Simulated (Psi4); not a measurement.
# SiBrCl3 (bromotrichlorosilane): HF/cc-pVDZ

What is the vertical ionisation energy of SiBrCl3 (bromotrichlorosilane) at HF/cc-pVDZ? Input form: a QCSchema input.

The calculation is run with Psi4 1.11.

2 further runs of the same task are left out: 1 that didn't finish, 1 set aside as unsound or not needed.

### Step 1. Starting point

The species is SiBrCl3 (5 atoms), meant as a singlet with charge 0. As SMILES, `Cl[Si](Cl)(Cl)Br`. Geometry: relaxed at PBE0-D4/def2-TZVP.

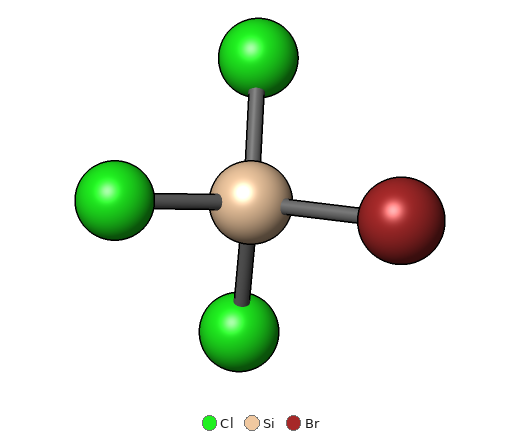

The structure, seen from a chosen angle (chlorine green, silicon light orange, bromine red).

### Step 2. A single-point energy at HF/cc-pVDZ

brcl3si.json

```json
{
 "schema_name": "qcschema_input",
 "schema_version": 1,
 "molecule": {
  "schema_name": "qcschema_molecule",
  "schema_version": 2,
  "symbols": ["Cl", "Si", "Cl", "Cl", "Br"],
  "geometry": [-1.61174741, -0.41139338, 3.44232511, 0.00642507, -0.08050233, -0.00604712, 3.19458201, -2.1886808, -0.11187179, -2.42962088, -1.34113863, -2.66980507, 0.9342806, 3.88225335, -0.73302476],
  "molecular_charge": 0,
  "molecular_multiplicity": 1,
  "fix_symmetry": "c1"
 },
 "driver": "energy",
 "model": {
  "method": "hf",
  "basis": "cc-pVDZ"
 },
 "keywords": {
  "puream": true,
  "e_convergence": 1e-09,
  "d_convergence": 1e-08,
  "scf_type": "pk",
  "scf_properties": ["MAYER_INDICES", "QUADRUPOLE", "LOWDIN_CHARGES"]
 }
}
```

The run is started by

```
$ psi4 --qcschema brcl3si.json -n 1 --memory 1600MB
```

stdout:

```text
Psi4 1.11 release

   => Loading Basis Set <=

    Name: CC-PVDZ
    Role: ORBITAL
    Keyword: BASIS

         ---------------------------------------------------------
                                   SCF
                              RHF Reference
                        1 Threads,   1525 MiB Core
         ---------------------------------------------------------

  ==> Geometry <==

    Molecular point group: c1
    Full point group: C1

    Geometry (in Bohr), charge = 0, multiplicity = 1:

       Center              X                  Y                   Z               Mass
    ------------   -----------------  -----------------  -----------------  -----------------
         CL          -1.820907465285    -1.196604200654     3.607178101454    34.968852682000
         SI          -0.202734985285    -0.865713150654     0.158805871454    27.976926534650
         CL           2.985421954715    -2.973891620654     0.052981201454    34.968852682000
         CL          -2.638780935285    -2.126349450654    -2.504952078546    34.968852682000
         BR           0.725120544715     3.097042529346    -0.568171768546    78.918337600000

  Running in c1 symmetry.

  Rotational constants: A =      0.04426  B =      0.02966  C =      0.02966 [cm^-1]
  Rotational constants: A =   1327.00314  B =    889.11902  C =    889.10496 [MHz]
  Nuclear repulsion =  718.568526642206621

  Charge       = 0
  Multiplicity = 1
  Electrons    = 100
  Nalpha       = 50
  Nbeta        = 50

  ==> Algorithm <==

  SCF Algorithm Type is PK.
  DIIS enabled.
  MOM disabled.
  Fractional occupation disabled.
  Guess Type is SAD.
  Energy threshold   = 1.00e-09
  Density threshold  = 1.00e-08
  Integral threshold = 1.00e-12

  ==> Primary Basis <==

  Basis Set: CC-PVDZ
    Blend: CC-PVDZ
    Number of shells: 43
    Number of basis functions: 99
    Number of Cartesian functions: 105
    Spherical Harmonics?: true
    Max angular momentum: 2

  ==> Integral Setup <==

  Using in-core PK algorithm.
   Calculation information:
      Number of atoms:                   5
      Number of AO shells:              43
      Number of primitives:            290
      Number of atomic orbitals:       105
      Number of basis functions:        99

      Integral cutoff                 1.00e-12
      Number of threads:                 1

  Performing in-core PK
  Using 24507450 doubles for integral storage.
  We computed 403369 shell quartets total.
  Whereas there are 447931 unique shell quartets.

  ==> DiskJK: Disk-Based J/K Matrices <==

    J tasked:                  Yes
    K tasked:                  Yes
    wK tasked:                  No
    Memory [MiB]:             1144
    Schwarz Cutoff:          1E-12

  Minimum eigenvalue in the overlap matrix is 1.0272335460E-02.
  Reciprocal condition number of the overlap matrix is 3.0108340668E-03.
    Using symmetric orthogonalization.

  ==> Pre-Iterations <==

  SCF Guess: Superposition of Atomic Densities via on-the-fly atomic UHF (no occupation information).

   -------------------------
    Irrep   Nso     Nmo
   -------------------------
     A         99      99
   -------------------------
    Total      99      99
   -------------------------

  ==> Iterations <==

                        Total Energy        Delta E     RMS |[F,P]|

   @RHF iter SAD: -4238.51719747250081   -4.23852e+03   0.00000e+00
   @RHF iter   1: -4239.89056315532980   -1.37337e+00   5.63027e-03 ADIIS/DIIS
   @RHF iter   2: -4239.99697393083261   -1.06411e-01   2.46854e-03 ADIIS/DIIS
   @RHF iter   3: -4240.02674833023048   -2.97744e-02   4.25933e-04 ADIIS/DIIS
   @RHF iter   4: -4240.02794058525251   -1.19226e-03   1.00532e-04 ADIIS/DIIS
   @RHF iter   5: -4240.02808719722179   -1.46612e-04   2.09481e-05 DIIS
   @RHF iter   6: -4240.02809321975928   -6.02254e-06   5.23626e-06 DIIS
   @RHF iter   7: -4240.02809358257673   -3.62817e-07   8.50462e-07 DIIS
   @RHF iter   8: -4240.02809359336607   -1.07893e-08   1.75638e-07 DIIS
   @RHF iter   9: -4240.02809359385537   -4.89308e-10   4.21015e-08 DIIS
   @RHF iter  10: -4240.02809359388721   -3.18323e-11   1.22813e-08 DIIS
   @RHF iter  11: -4240.02809359389175   -4.54747e-12   2.63652e-09 DIIS
  Energy and wave function converged.

  ==> Post-Iterations <==

    Orbital Energies [Eh]
    ---------------------

    Doubly Occupied:

       1A   -490.098577     2A   -104.859026     3A   -104.859023
       4A   -104.859017     5A    -68.960031     6A    -65.235483
       7A    -58.592046     8A    -58.591146     9A    -58.591146
      10A    -10.588515    11A    -10.588509    12A    -10.588503
      13A     -9.884020    14A     -8.055617    15A     -8.055614
      16A     -8.055607    17A     -8.052771    18A     -8.052768
      19A     -8.052768    20A     -8.052765    21A     -8.052761
      22A     -8.052758    23A     -7.495775    24A     -7.489148
      25A     -7.489148    26A     -6.294626    27A     -4.401521
      28A     -4.401521    29A     -4.401275    30A     -3.231924
      31A     -3.228676    32A     -3.228676    33A     -3.221353
      34A     -3.221353    35A     -1.172982    36A     -1.123243
      37A     -1.123233    38A     -1.047465    39A     -0.721095
      40A     -0.598014    41A     -0.598009    42A     -0.582474
      43A     -0.519751    44A     -0.519749    45A     -0.495127
      46A     -0.495124    47A     -0.487290    48A     -0.473906
      49A     -0.445059    50A     -0.445058

    Virtual:

      51A      0.114044    52A      0.163721    53A      0.163728
      54A      0.167602    55A      0.337034    56A      0.383210
      57A      0.401725    58A      0.401727    59A      0.414857
      60A      0.414858    61A      0.492889    62A      0.503095
      63A      0.503099    64A      0.680202    65A      0.684580
      66A      0.684582    67A      0.725222    68A      0.725224
      69A      0.730404    70A      0.738939    71A      0.738941
      72A      0.779125    73A      0.779130    74A      0.800149
      75A      0.856463    76A      0.873529    77A      0.873533
      78A      0.895707    79A      0.924335    80A      0.924338
      81A      0.941791    82A      0.951958    83A      0.951964
      84A      0.979475    85A      0.986824    86A      0.986828
      87A      1.027669    88A      1.040819    89A      1.040830
      90A      1.088753    91A      1.207906    92A      1.207923
      93A      1.223318    94A      1.261664    95A      1.261670
      96A      1.368288    97A      1.550624    98A      1.550637
      99A      1.553516

    Final Occupation by Irrep:
              A
    DOCC [    50 ]
    NA   [    50 ]
    NB   [    50 ]

  @RHF Final Energy: -4240.02809359389175

   => Energetics <=

    Nuclear Repulsion Energy =            718.5685266422066206
    One-Electron Energy =               -7321.7311466348091926
    Two-Electron Energy =                2363.1345263987104772
    Total Energy =                      -4240.0280935938917537

Computation Completed

Properties will be evaluated at   0.000000,   0.000000,   0.000000 [a0]

Properties computed using the SCF density matrix

 Multipole Moments:

 ------------------------------------------------------------------------------------
     Multipole            Electronic (a.u.)      Nuclear  (a.u.)        Total (a.u.)
 ------------------------------------------------------------------------------------

 L = 1.  Multiply by 2.5417464519 to convert [e a0] to [Debye]
 Dipole X            :          2.5364202           -2.5216003            0.0148199
 Dipole Y            :         10.8337596          -10.7698652            0.0638944
 Dipole Z            :         -1.9875360            1.9757931           -0.0117428
 Magnitude           :                                                    0.0666334

 L = 2.  Multiply by 1.3450342976 to convert [e a0^2] to [Debye ang]
 Quadrupole XX       :       -397.1702883          345.2358360          -51.9344523
 Quadrupole XY       :        -62.4135416           62.5540934            0.1405518
 Quadrupole XZ       :         11.4473174          -11.4729834           -0.0256660
 Quadrupole YY       :       -649.1227916          597.7542991          -51.3684925
 Quadrupole YZ       :         48.9106378          -49.0204121           -0.1097743
 Quadrupole ZZ       :       -391.5171188          339.5702791          -51.9468397
 Traceless XX        :         82.0997779          -82.2843021           -0.1845241
 Traceless YY        :       -169.8527254          170.2341611            0.3814357
 Traceless ZZ        :         87.7529475          -87.9498590           -0.1969115

 ------------------------------------------------------------------------------------
  Lowdin Charges: (a.u.)
   Center  Symbol    Alpha    Beta     Spin     Total
       1    CL     8.49013  8.49013  0.00000  0.01974
       2    SI     7.04665  7.04665  0.00000 -0.09329
       3    CL     8.49015  8.49015  0.00000  0.01970
       4    CL     8.49012  8.49012  0.00000  0.01975
       5    BR    17.48295 17.48295  0.00000  0.03410

  Total alpha = 50.00000, Total beta = 50.00000, Total charge = -0.00000

  Mayer Bond Indices:

  Irrep: 1 Size: 5 x 5

                 1                   2                   3                   4                   5

    1     0.00000000000000     1.13945527185262     0.00959933458175     0.00959931851159     0.01247916291916
    2     1.13945527185262     0.00000000000000     1.13941253015464     1.13946396601531     1.13307920870853
    3     0.00959933458175     1.13941253015464     0.00000000000000     0.00960057326028     0.01247898700505
    4     0.00959931851159     1.13946396601531     0.00960057326028     0.00000000000000     0.01247890256468
    5     0.01247916291916     1.13307920870853     0.01247898700505     0.01247890256468     0.00000000000000

  Atomic Valences:

 #  #
 Irrep: 1
      1:    1.171133087865124
      2:    4.551410976731104
      3:    1.171091425001731
      4:    1.171142760351868
      5:    1.170516261197423

	total time  =         52 seconds =       0.87 minutes

    Psi4 run time: 0:00:52.55
```

The result, in JSON:

```text
{
 "driver": "energy",
 "model": {
  "method": "hf",
  "basis": "cc-pVDZ"
 },
 "success": true,
 "return_result": -4240.028093593892,
 "properties": {
  "calcinfo_nbasis": 99,
  "calcinfo_nmo": 99,
  "calcinfo_nalpha": 50,
  "calcinfo_nbeta": 50,
  "calcinfo_natom": 5,
  "nuclear_repulsion_energy": 718.5685266422066,
  "return_energy": -4240.028093593892,
  "scf_one_electron_energy": -7321.731146634809,
  "scf_two_electron_energy": 2363.1345263987105,
  "scf_dipole_moment": [0.01481986768404564, 0.0638943503155609, -0.01174284218980759],
  "scf_total_energy": -4240.028093593892,
  "scf_iterations": 11
 }
}
```

Run time: 53 s. Hardware: 1 thread of Intel Xeon Platinum 8375C at 2.90GHz (Ice Lake), shared host; peak memory 0.6 GiB.

(Part 1 of 2 ends here.)
